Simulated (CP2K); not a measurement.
# Chlorodifluoromethane: C 1s absorption

Chlorodifluoromethane (CHClF₂) as a free molecule: its C 1s excitations, computed by linear-response time-dependent DFT in CP2K (PBE with 45 % exact exchange, aug-pc-2 basis) at a relaxed geometry; the core level is corrected by the GW2X method. Each line is drawn as a Gaussian of 0.4 eV full width. The dashed line marks the ionisation threshold.

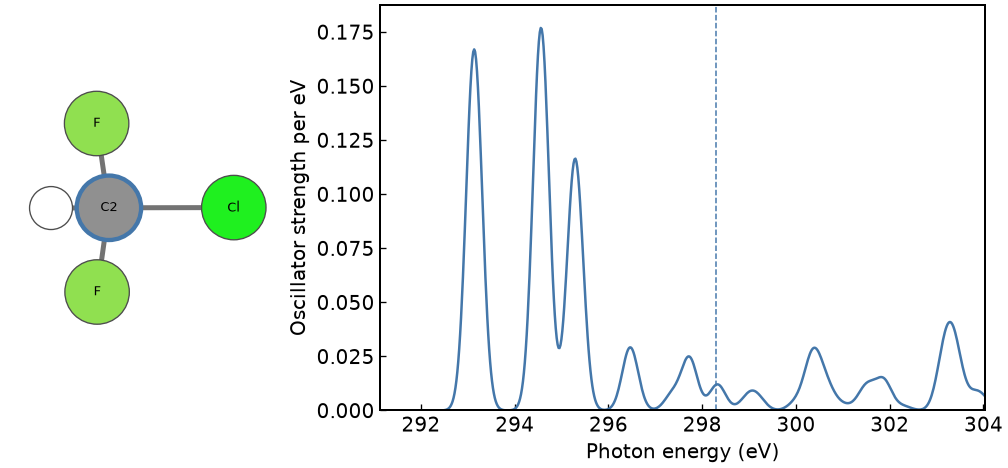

The first maximum lies at 293.1 eV, 5.2 eV below the threshold at 298.3 eV. Against measured spectra such C 1s lines come out up to 2.5 eV too high, by how much varies from molecule to molecule. Vibrations aren't included. Lines above the threshold stand for a continuum and depend on the basis set.

Measured cost: 42 s on 2 threads of Arm Neoverse V1, shared host (CP2K, core-level spectrum, PBEh(45%), all-electron, CHClF2, 5 atoms, basis aug-pc-2).
